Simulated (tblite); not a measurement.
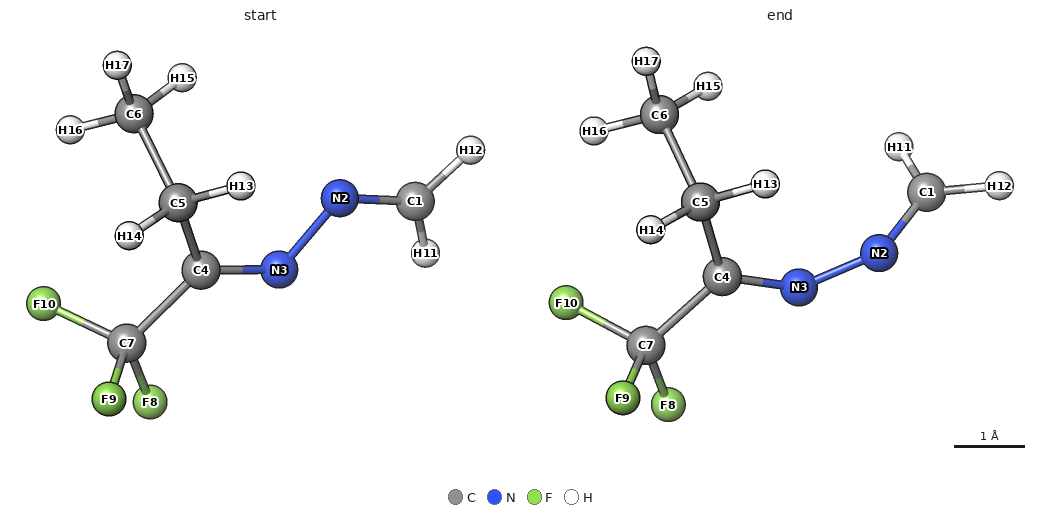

The structure of C5H7F3N2 before (left) and after (right) a relaxation, at one scale.

The picture is a ball-and-stick view, seen at a tilt.

Method: GFN2-xTB geometry optimisation, gas phase (tblite 0.8.0). 

Describe what moved and what it gained.

Answer. H11 moves most after the best rigid fit: 1.66 Å. Largest moves by element: H 1.66 Å, N 0.83 Å, C 0.19 Å, F 0.10 Å. Among the contacts that change: N2–N3 1.389 → 1.259 Å, C1–N2 1.304 → 1.258 Å, N3–C4 1.316 → 1.270 Å, C7–F8 1.361 → 1.334 Å. Bond angles that change, for instance: C1–N2–N3 109.9° → 134.1°, N2–N3–C4 113.2° → 132.2°, N3–C4–C7 119.4° → 116.2°. Among other motions, groups turn about N2–N3 by about 75°. Over 108 geometry steps the energy falls by 0.779 eV.

Timing: the GFN2-xTB geometry optimisation behind this (17 atoms in its input) took 0.59 s (wall time) on one thread of Arm Neoverse V2, with a peak memory of 0.18 GiB. The host was shared with other jobs.
